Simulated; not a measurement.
A series of calculations on CH7BFNO

**1. Relaxation**

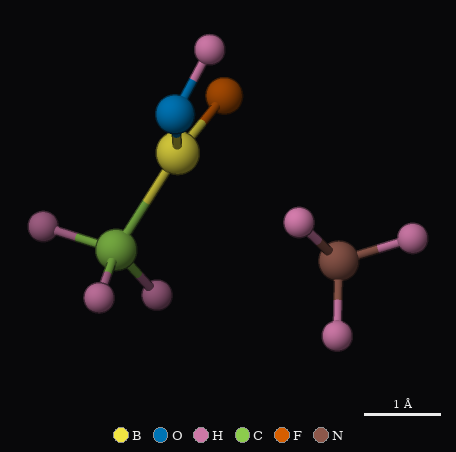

Starting structure of CH7BFNO. The picture is a ball-and-stick view, seen at a tilt.

The run was meant to prepare an end point of a later path (reaction) calculation, from a guessed geometry; whether the relaxed structure still is that end point isn't judged here.

Method: RKS PBE0/def2-SVP.

Input file:
```yaml
crystal:
  periodic: [false, false, false]
  atoms:
    - { symbol: B, position_ang: [0.029753, -0.311675, 0.010329] }
    - { symbol: O, position_ang: [-0.078756, -0.514056, 1.376116] }
    - { symbol: H, position_ang: [-1.00088, -0.661075, 1.620165] }
    - { symbol: C, position_ang: [1.421116, -0.226364, -0.693891] }
    - { symbol: H, position_ang: [1.678974, -1.217563, -1.105999] }
    - { symbol: H, position_ang: [1.399771, 0.481633, -1.534469] }
    - { symbol: H, position_ang: [2.219225, 0.06347, 0.003022] }
    - { symbol: F, position_ang: [-1.106689, -0.373895, -0.700444] }
    - { symbol: "N", position_ang: [0.03629, 2.326669, 0.774122] }
    - { symbol: H, position_ang: [0.857201, 2.929647, 0.797296] }
    - { symbol: H, position_ang: [-0.770025, 2.924454, 0.947472] }
    - { symbol: H, position_ang: [0.115721, 1.682055, 1.582481] }
basis:
  gaussian: { orbitals: def2-SVP }
hamiltonian:
  xc: pbe0
relax:
  f_tol: 0.03
  max_steps: 50
```

Launched with:
```bash
dft run input.yaml --threads 2 --pin off --max-ram 3072MiB --backend cpu --events-out ev --progress --plain --runs-dir out
```

Where does the relaxation end?

H10 moves most after the best rigid fit: 1.09 Å. By element the largest moves are H 1.09 Å, F 0.65 Å, B 0.56 Å, N 0.47 Å, C 0.24 Å, O 0.12 Å. Near-neighbour distances that change, for instance: B1–N9 2.747 → 1.729 Å, B1–F8 1.342 → 1.400 Å, B1–C4 1.562 → 1.601 Å, B1–O2 1.385 → 1.416 Å. New bonds form, among them: B1–N9 (2.75 → 1.73 Å). Among the angles between lasting bonds that change: O2–B1–C4 121.5° → 115.6°, C4–B1–F8 121.2° → 115.3°, O2–B1–F8 116.7° → 113.5°. After 15 accepted moves (18 points after the start) the energy has fallen by 33.1 kJ/mol. The largest force component goes from 0.76 to 0.0044 eV/Å. The line search rejected the trial steps at points 7, 11, 14 of the run, counted from 0.

Final geometry:

```xyz
12

B     0.0278    0.2146    0.2077
O    -0.1934   -0.5273    1.3932
H    -1.1214   -0.7703    1.4542
C     1.4244   -0.0572   -0.5268
H     1.4133   -1.0748   -0.9497
H     1.6226    0.6341   -1.3639
H     2.2838   -0.0139    0.1633
F    -1.0902    0.2689   -0.6329
N     0.1007    1.8574    0.7418
H     0.2925    2.5024   -0.0248
H    -0.7902    2.1151    1.1680
H     0.8318    1.9540    1.4460
```

The end point in the same view:

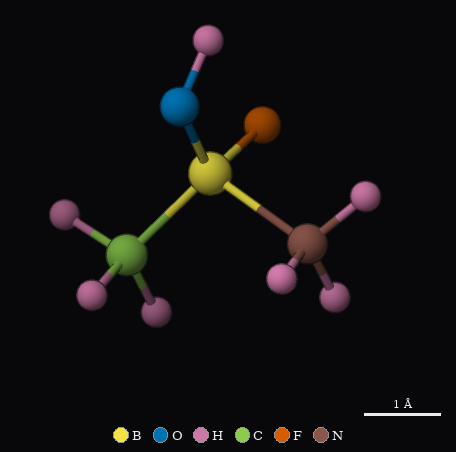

Limits of the set-up: the start holds two separate molecules, 2.2 Å apart at their closest, whose relative position is a soft coordinate and is computed without a dispersion correction.

**2. Relaxation**

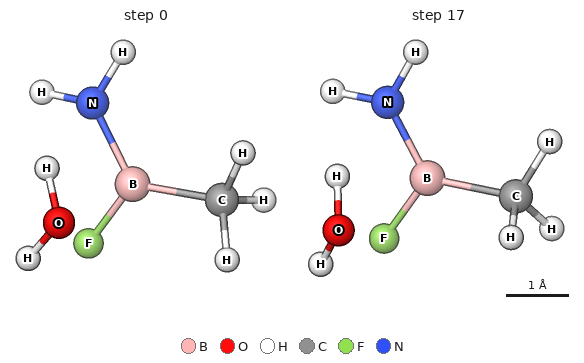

The structure of CH₇BFNO before (left) and after (right) a relaxation, at one scale.

Style: ball-and-stick. Shown at a tilt.

The run was meant to prepare an end point of a later path (reaction) calculation, from a guessed geometry; whether the relaxed structure still is that end point isn't judged here.

Level of theory: RKS PBE0/def2-SVP. Set-up: no spin polarisation; force threshold 0.03 eV/Å; at most 50 steps.

Summarise the run.

The energy falls by 11.4 kJ/mol in 15 accepted moves (17 points after the start). Largest force component: 2 eV/Å at the start, 0.025 eV/Å at the end. The line search rejected the trial steps at points 5, 12 of the run, counted from 0. An H atom moves most after the best rigid fit: 0.53 Å. Largest moves by element: H 0.53 Å, O 0.24 Å, B 0.13 Å, F 0.12 Å, C 0.08 Å, N 0.06 Å. Near-neighbour distances that change, for instance: B–N 1.480 → 1.407 Å, H–O 0.984 → 0.965 Å, B–F 1.345 → 1.352 Å. Bond angles that change, for instance: B–C–H 111.0° → 108.2°. Among other motions, groups turn about B–C by about 30°. Cost: 59 s on 2 threads of Arm Neoverse V2, with other jobs on the host, peak memory 0.22 GiB.

Limits of the set-up: the start holds two separate molecules, 2.3 Å apart at their closest, whose relative position is a soft coordinate and is computed without a dispersion correction.

**3. Path**

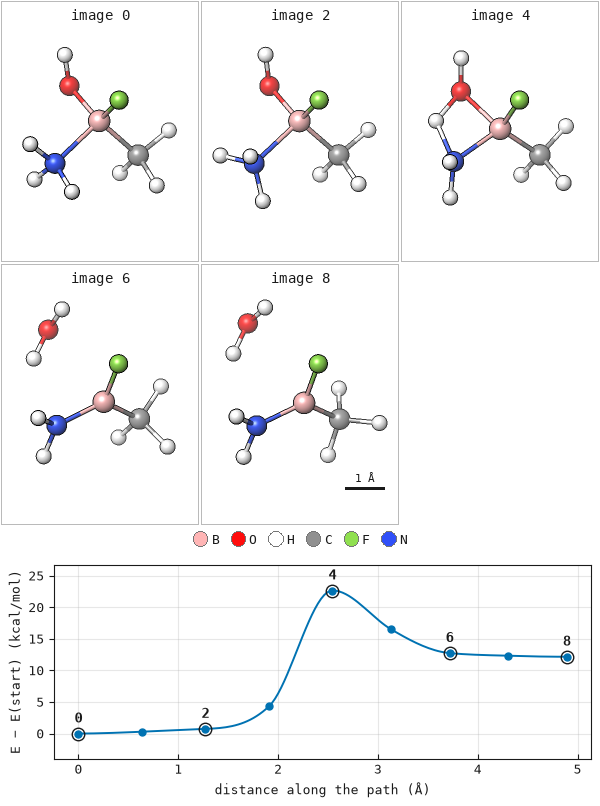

NEB run on CH7BFNO. Images are numbered from 0 (start) to 8 (end). The picture is a ball-and-stick view, seen at a tilt.

The calculation used RKS PBE0/def2-SVP. Run with 7 movable images; climbing image; force threshold 0.05 eV/Å; iteration limit 60; starting path through a guess of the saddle point.

Q: What happens along the path, and what is the barrier?

A: Forward barrier 22.7 kcal/mol, backward barrier 10.5 kcal/mol, with image 4 at the top; the reaction energy is +12.2 kcal/mol. Breaking: B–O (1.42 → 2.89 Å), H–N (1.02 → 2.35 Å). Forming: H–O (2.69 → 0.97 Å). The band converged in 20 iterations. The largest component of the band force went from 150 to 0.03 eV/Å. The climbing image converged on the top of the path. Its vibrational analysis gives one imaginary mode (1119i cm⁻¹), as a transition state must have.
